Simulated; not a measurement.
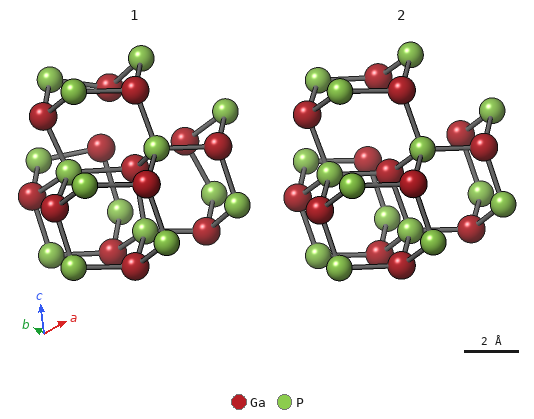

Two geometries of a defect cell of composition Ga64P63 (cell charge −1), drawn at one scale. One is the start of a relaxation, the other its converged end. The picture is a ball-and-stick view of the atoms within 5.0 Å of the atom that moves most (axes of the cell of the calculation (origin shifted)), seen slightly off an axis.

Method: DFT, PBEsol, PAW, plane waves. (plane-wave cutoff 420 eV; k-point mesh 1 × 1 × 1; mesh shifted by (0.25, 0.25, 0.25); collinear spin; atoms relaxed in a fixed cell; force threshold 0.03 eV/Å; at most 80 steps)

Which of the two is the end point?

Structure 1 is the relaxed one. The atoms of the start lie slightly off their symmetric places, so part of the fall in energy undoes that. The largest moves, 0.57 Å, are those of Ga atoms. By element the largest moves are Ga 0.57 Å, P 0.30 Å. The cell stays as it was. Among the contacts that change: Ga–P 2.303 → 2.568 Å, Ga–P 2.334 → 2.560 Å, Ga–P 2.353 → 2.562 Å, Ga–P 2.300 → 2.373 Å. Among the angles between lasting bonds that change: P–Ga–P 110.0° → 96.7°, Ga–P–Ga 111.1° → 100.0°, Ga–P–Ga 108.8° → 118.7°. Over 11 geometry steps the energy falls by 1.984 eV per cell of the calculation. Largest force component: 0.93 eV/Å at the start, 0.025 eV/Å at the end. The program noted that the starting moments weren't kept. The run may lie on a higher electronic state than the lowest, so the end point isn't shown to be the ground-state structure. The run took 110 s on 1 × NVIDIA GB300 Max-Q with 8 threads of Arm Neoverse-V2, peak memory 3.1 GiB.

Limits of the set-up: the cell is charged, on a uniform background, and energies carry no finite-size correction.
